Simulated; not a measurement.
Input file:

```
crystal:
  periodic: [false, false, false]
  atoms:
    - { symbol: "N", position_ang: [-1.8806, -0.6219, 0.3287] }
    - { symbol: Si, position_ang: [-0.7516, 0.4255, -0.336] }
    - { symbol: O, position_ang: [-1.0448, 0.6314, -1.9562] }
    - { symbol: C, position_ang: [0.7802, -0.5813, -0.2046] }
    - { symbol: Si, position_ang: [1.8016, 0.4867, 0.609] }
    - { symbol: O, position_ang: [1.5262, 0.6992, 2.2531] }
    - { symbol: H, position_ang: [-2.8159, -0.2166, 0.0516] }
    - { symbol: H, position_ang: [-1.8285, -1.468, -0.1447] }
    - { symbol: H, position_ang: [-0.3239, 1.1282, -2.3919] }
    - { symbol: H, position_ang: [1.0737, -0.9357, -1.1478] }
    - { symbol: H, position_ang: [0.5416, -1.535, 0.3498] }
    - { symbol: H, position_ang: [2.1836, 1.7825, -0.0056] }
    - { symbol: H, position_ang: [0.7588, 0.1703, 2.6096] }
basis:
  gaussian: { orbitals: def2-SVP }
hamiltonian:
  xc: blyp
  dispersion: d4
relax:
  f_tol: 0.015
  max_steps: 40
output:
  orbitals: {}
```

Launched as:

```sh
dft run input.yaml --threads 2 --pin off --max-ram 3072MiB --backend cpu --events-out ev --progress --plain --runs-dir out
```

The fields are those of the run's last geometry, not of the input's.

Computed with RKS BLYP-D4/def2-SVP.

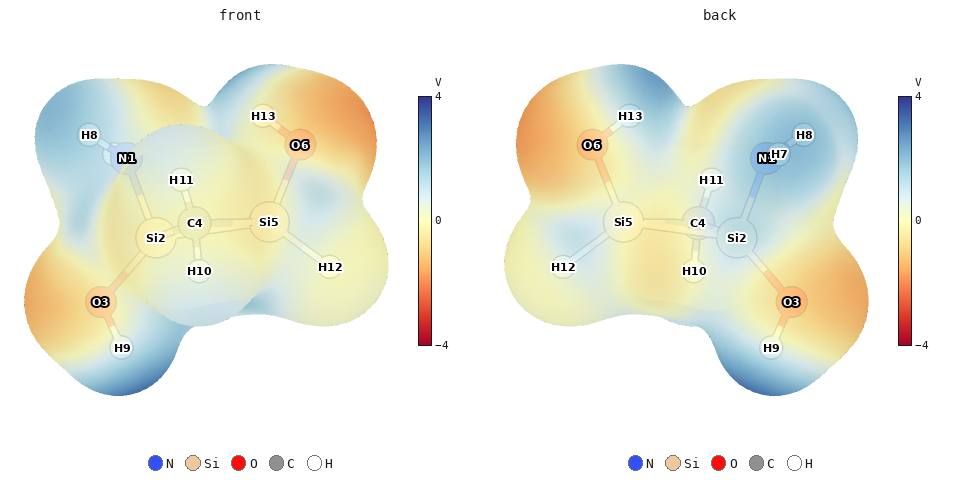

CH7NO2Si2. The molecular electrostatic potential painted on the density surface at 0.004 e/bohr³, seen from the front and from behind; red is negative and blue positive.

> Which sites attract a positive test charge, and which a negative one?

A positive charge is drawn to the negative regions and a negative charge to the positive ones. The most negative region (about −1.8 V) lies over O6, the most positive (about +3.0 V) over H9. O6 is a likely acceptor of a hydrogen bond.

The BLYP-D4/def2-SVP relaxation behind this (13 atoms in its input) needed 2.8 min (wall time) on 2 threads of AMD EPYC 7571, with a peak memory of 0.29 GiB. The host was shared, so the time is rough. The program was a development build.
